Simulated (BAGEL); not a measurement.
**GeNH5 (SMILES [NH2][GeH3]) at HF/aug-cc-pVDZ (density fitting with qzvpp-jkfit)**

Aim: the vertical singlet–triplet gap of GeNH5 at HF/aug-cc-pVDZ (density fitting with qzvpp-jkfit), from 2 runs. 

The results are computed with BAGEL 1.2.2.

4 further runs of the same task are left out: 2 that didn't finish, 2 set aside as unsound or not needed.

## Step 1: The molecule

GeNH5 has 7 atoms, charge 0, and is taken as a singlet. SMILES: `[NH2][GeH3]`. The coordinates come from a PBE0-D4/def2-TZVP relaxation.

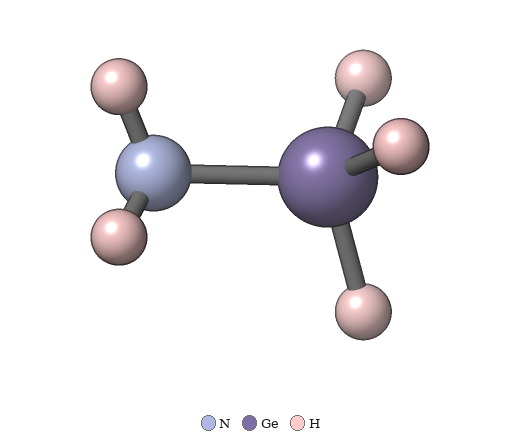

The structure, seen from a chosen angle (nitrogen light blue, germanium purple, hydrogen pink).

## Step 2: The energy at HF/aug-cc-pVDZ (density fitting with qzvpp-jkfit)

File input.json:

```json
{ "bagel": [

{
  "title": "molecule",
  "basis": "aug-cc-pvdz.json",
  "df_basis": "qzvpp-jkfit",
  "angstrom": true,
  "geometry": [
    { "atom": "N", "xyz": [      -0.107500,      -1.162200,      -0.097000 ] },
    { "atom": "Ge", "xyz": [       0.157800,       0.661500,      -0.112100 ] },
    { "atom": "H", "xyz": [       0.362800,      -1.634300,       0.663400 ] },
    { "atom": "H", "xyz": [      -1.082500,      -1.429000,      -0.075400 ] },
    { "atom": "H", "xyz": [      -0.576500,       1.207700,      -1.345800 ] },
    { "atom": "H", "xyz": [      -0.365100,       1.397200,       1.145200 ] },
    { "atom": "H", "xyz": [       1.672400,       0.891400,      -0.224200 ] }
  ]
},

{
  "title": "hf"
},

{
  "title": "print",
  "file": "orbitals.molden",
  "orbitals": true
}

]}
```

The basis set aug-cc-pVDZ is read from a file made from the Basis Set Exchange's data (not shown).

Command:

```
$ BAGEL_NUM_THREADS=1 BAGEL input.json > input.out
```

What it wrote:

```text
* using 1 threads per process

  ===============================================================
  ===============================================================

  *** Geometry ***

  { "atom" : "N", "xyz" : [     -0.203146,     -2.196240,     -0.183303 ] },
  { "atom" : "Ge", "xyz" : [      0.298199,      1.250054,     -0.211838 ] },
  { "atom" : "H", "xyz" : [      0.685593,     -3.088379,      1.253644 ] },
  { "atom" : "H", "xyz" : [     -2.045629,     -2.700419,     -0.142485 ] },
  { "atom" : "H", "xyz" : [     -1.089427,      2.282222,     -2.543193 ] },
  { "atom" : "H", "xyz" : [     -0.689939,      2.640325,      2.164114 ] },
  { "atom" : "H", "xyz" : [      3.160378,      1.684502,     -0.423677 ] },

  Number of auxiliary basis functions:      433

  Since a DF basis is specified, we compute 2- and 3-index integrals:
    o Being stored without compression. Storage requirement is 0.037 GB

  Number of basis functions:      104
  Number of electrons      :       44

    * METHOD: MOLECULE                             0.23

  *** RHF ***

  === Nuclear Repulsion ===
   124.5228051908

      * DIIS with orbital gradients will be used.

  === RHF iteration (aug-cc-pvdz.json) ===
      0      -2132.36423106          0.02390955           0.07
      1      -2132.54415661          0.02001049           0.06
      2      -2132.69925722          0.00206093           0.06
      3      -2132.70146217          0.00031354           0.06
      4      -2132.70152267          0.00007064           0.06
      5      -2132.70152676          0.00002126           0.06
      6      -2132.70152723          0.00000586           0.06
      7      -2132.70152727          0.00000206           0.06
      8      -2132.70152728          0.00000046           0.06
      9      -2132.70152728          0.00000014           0.06
     10      -2132.70152728          0.00000005           0.07
     11      -2132.70152728          0.00000001           0.06
     12      -2132.70152728          0.00000000           0.06
    * SCF iteration converged.

    * Permanent dipole moment:
           (    0.211442,     0.028068,    -0.406191) a.u.

    * METHOD: HF                                   1.04

    * METHOD: PRINT                                0.03

  ===============================================================
```

Run time: 1.4 s. Hardware: 1 thread of Arm Neoverse V1, shared host; peak memory 0.13 GiB.

## Step 3: The triplet, same level

File input.json:

```json
{ "bagel" : [

{
  "title" : "molecule",
  "basis" : "aug-cc-pvdz.json",
  "df_basis" : "qzvpp-jkfit",
  "angstrom" : true,
  "geometry" : [
    { "atom" : "N", "xyz" : [   -0.107500,   -1.162200,   -0.097000 ] },
    { "atom" : "Ge", "xyz" : [    0.157800,    0.661500,   -0.112100 ] },
    { "atom" : "H", "xyz" : [    0.362800,   -1.634300,    0.663400 ] },
    { "atom" : "H", "xyz" : [   -1.082500,   -1.429000,   -0.075400 ] },
    { "atom" : "H", "xyz" : [   -0.576500,    1.207700,   -1.345800 ] },
    { "atom" : "H", "xyz" : [   -0.365100,    1.397200,    1.145200 ] },
    { "atom" : "H", "xyz" : [    1.672400,    0.891400,   -0.224200 ] }
  ]
},
{ "title" : "uhf", "nopen" : 2 },
{ "title" : "print", "file" : "orbitals.molden", "orbitals" : true }

]}
```

The basis set aug-cc-pVDZ is read from a file made from the Basis Set Exchange's data (not shown).

Command:

```
$ BAGEL_NUM_THREADS=1 BAGEL input.json > input.out
```

What it wrote:

```text
* using 1 threads per process

  ===============================================================
  ===============================================================

  *** Geometry ***

  { "atom" : "N", "xyz" : [     -0.203146,     -2.196240,     -0.183303 ] },
  { "atom" : "Ge", "xyz" : [      0.298199,      1.250054,     -0.211838 ] },
  { "atom" : "H", "xyz" : [      0.685593,     -3.088379,      1.253644 ] },
  { "atom" : "H", "xyz" : [     -2.045629,     -2.700419,     -0.142485 ] },
  { "atom" : "H", "xyz" : [     -1.089427,      2.282222,     -2.543193 ] },
  { "atom" : "H", "xyz" : [     -0.689939,      2.640325,      2.164114 ] },
  { "atom" : "H", "xyz" : [      3.160378,      1.684502,     -0.423677 ] },

  Number of auxiliary basis functions:      433

  Since a DF basis is specified, we compute 2- and 3-index integrals:
    o Being stored without compression. Storage requirement is 0.037 GB

  Number of basis functions:      104
  Number of electrons      :       44

    * METHOD: MOLECULE                             0.23

  *** Open-shell HF ***

  === Nuclear Repulsion ===
   124.5228051908

      * DIIS with orbital gradients will be used.

  === UHF iteration (aug-cc-pvdz.json) ===
      0      -2131.90575466          0.05089595           0.13
      1      -2131.85619096          0.07394952           0.13
      2      -2131.81779006          0.05835469           0.13
      3      -2132.45561357          0.01414792           0.13
      4      -2132.50068496          0.00467430           0.13
      5      -2132.51273543          0.00312319           0.13
      6      -2132.52214567          0.00136613           0.13
      7      -2132.52264228          0.00056737           0.13
      8      -2132.52308335          0.00013009           0.13
      9      -2132.52313837          0.00005396           0.13
     10      -2132.52314811          0.00001922           0.13
     11      -2132.52314961          0.00000949           0.13
     12      -2132.52314997          0.00000426           0.13
     13      -2132.52315001          0.00000244           0.13
     14      -2132.52315003          0.00000118           0.13
     15      -2132.52315003          0.00000073           0.13
     16      -2132.52315003          0.00000041           0.13
     17      -2132.52315003          0.00000021           0.13
     18      -2132.52315003          0.00000009           0.13
     19      -2132.52315003          0.00000004           0.13
     20      -2132.52315003          0.00000002           0.13
     21      -2132.52315003          0.00000001           0.13
     22      -2132.52315003          0.00000001           0.13
    * SCF iteration converged.

    * S^2 (UHF) is 2.0103

    * Permanent dipole moment:
           (   -0.469390,    -1.205098,     0.590338) a.u.

    * METHOD: UHF                                  3.25

    * METHOD: PRINT                                0.03

  ===============================================================
```

Run time: 3.9 s. Hardware: 1 thread of Arm Neoverse V1, shared host; peak memory 0.13 GiB.

## Step 4: Results

At HF/aug-cc-pVDZ (density fitting with qzvpp-jkfit):

```
                                        quantity           value
                           singlet: total energy  -2132.70153 Eh
                          singlet: dipole moment          1.17 D
                            singlet: HOMO energy       -10.85 eV
                            singlet: LUMO energy         0.93 eV
                          singlet: HOMO–LUMO gap        11.78 eV
                           triplet: total energy  -2132.52315 Eh
                          triplet: dipole moment          3.61 D
                                   triplet: ⟨S²⟩           2.010
vertical energy of the triplet above the singlet        4.854 eV
```

**Reading.** At this shape the triplet lies 4.85 eV (468 kJ/mol) above the singlet.
